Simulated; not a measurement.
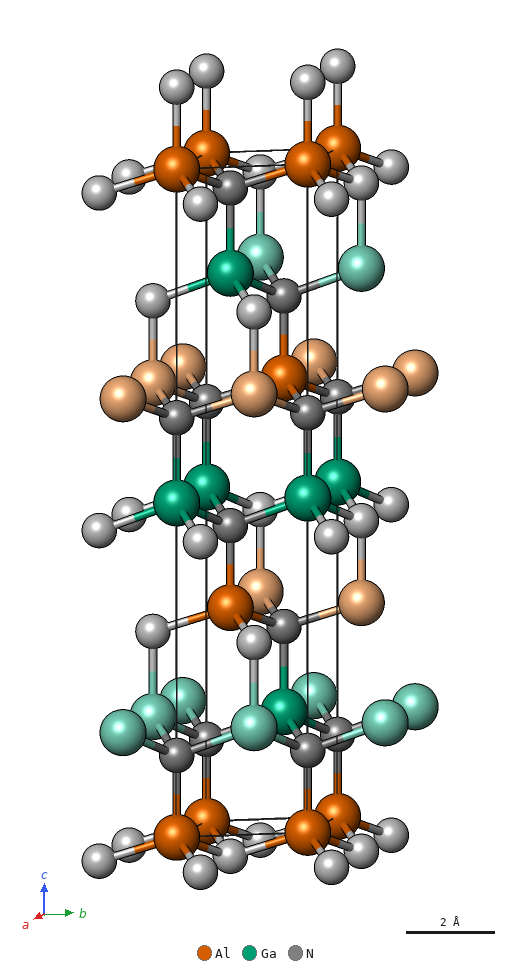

The figure gives a ball-and-stick picture of the atoms, viewed slightly off an axis. Atoms at the boundary of the conventional unit cell (the box) are drawn once for each face, edge or corner they touch. Every bond is drawn to its end, so some atoms lie outside the box, in fainter colours.

AlGaN2, space group R3m (No. 160), a = 3.14 Å, b = 3.14 Å, c = 15.36 Å, α = 90.00°, β = 90.00°, γ = 120.00°.

Calculation details: difference of finished runs, DFT, HSE06, plane waves, PAW; wavefunction cutoff 420 eV.

**What is the electronic character?**

An insulator at this level, with a gap of 4.01 eV.

The initial geometry was a structure type filled with these elements by a generator (whether the compound takes this form wasn't checked). Earlier steps of the study may have refined or changed the cell and positions. An electronic-structure calculation with the program was run on it.
